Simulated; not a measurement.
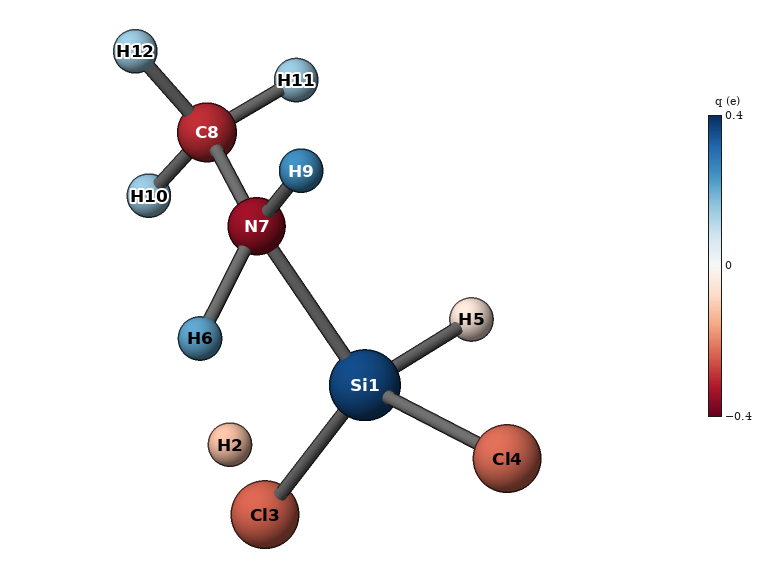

Atoms are coloured by their Mulliken charges. The computed structure is the end point of a PBE0-D4/def2-TZVP saddle-point search. Level of theory: RKS PBE0-D4/def2-TZVP.

Which atom carries the highest charge (most positive or least negative)?

Answer. Si1 (0.36 e).

And the lowest?

Answer. N7 (−0.34 e).

Give the Mulliken charges atom by atom.

```tsv
atom	value (e)
Si1	0.36
H2	−0.12
Cl3	−0.23
Cl4	−0.22
H5	−0.05
H6	0.21
N7	−0.34
C8	−0.30
H9	0.25
H10	0.15
H11	0.15
H12	0.14
```

Mulliken values depend strongly on the basis set and can even reverse the polarity of a bond.

A run of the PBE0-D4/def2-TZVP vibrational analysis behind this (12 atoms in its input) took 1.9 min on 8 threads of Arm Neoverse V2. The host was shared, and the program was a development build.
